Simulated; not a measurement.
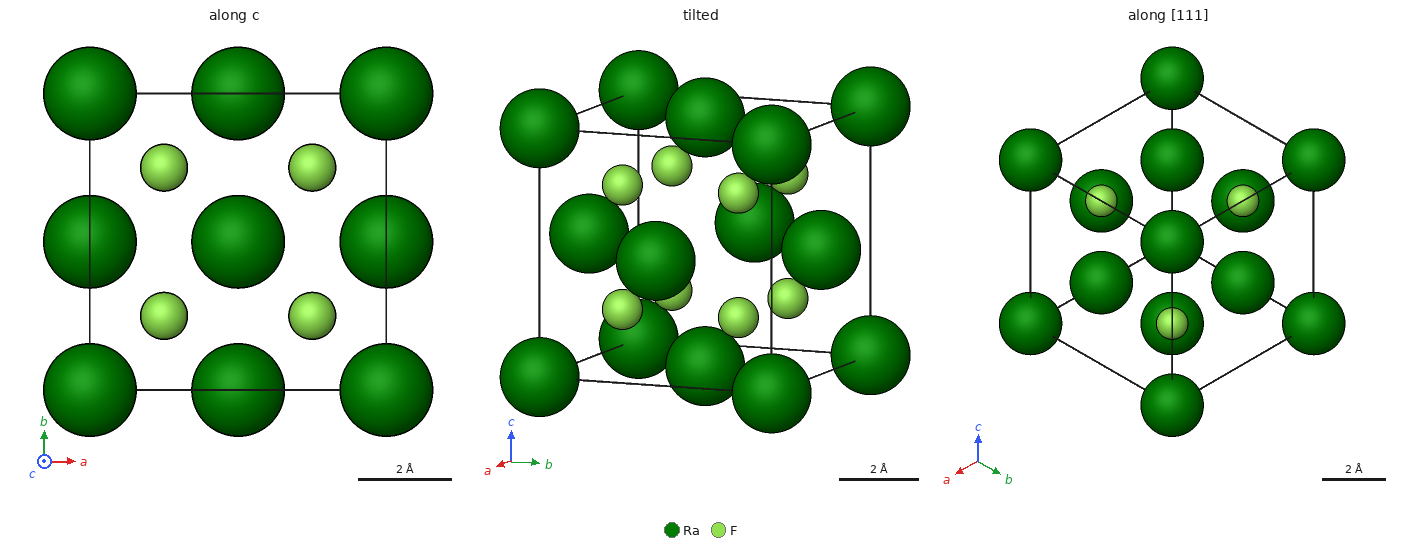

We look at a spheres-only model of the crystal along the c axis, slightly off an axis and along [111]. Lines trace the edges of the conventional unit cell.

Cell constants: a = 6.39 Å, b = 6.39 Å, c = 6.39 Å, α = 90.00°, β = 90.00°, γ = 90.00°.

**Which compound is drawn?**

RaF$_{2}$. The cell holds 4 Ra, 8 F, counting shared atoms by their share.

**To which lattice type does it belong?**

Face-centred cubic.

**Determine the space group.**

Fm-3m (No. 225), with Ra on 4a and F on 8c.

**Identify the structure type.**

Fluorite (CaF₂ type).

Provenance: a structure type known for this compound. Earlier steps of the study may have refined or changed the cell and positions. A calculation with the program used it as input.

Run time: the PBE single point behind this (3 atoms in its input) took 2.1 s (wall time) on 8 threads of Arm Neoverse V1, with a peak memory of 0.61 GiB. The host was shared with other jobs. The program was a development build.
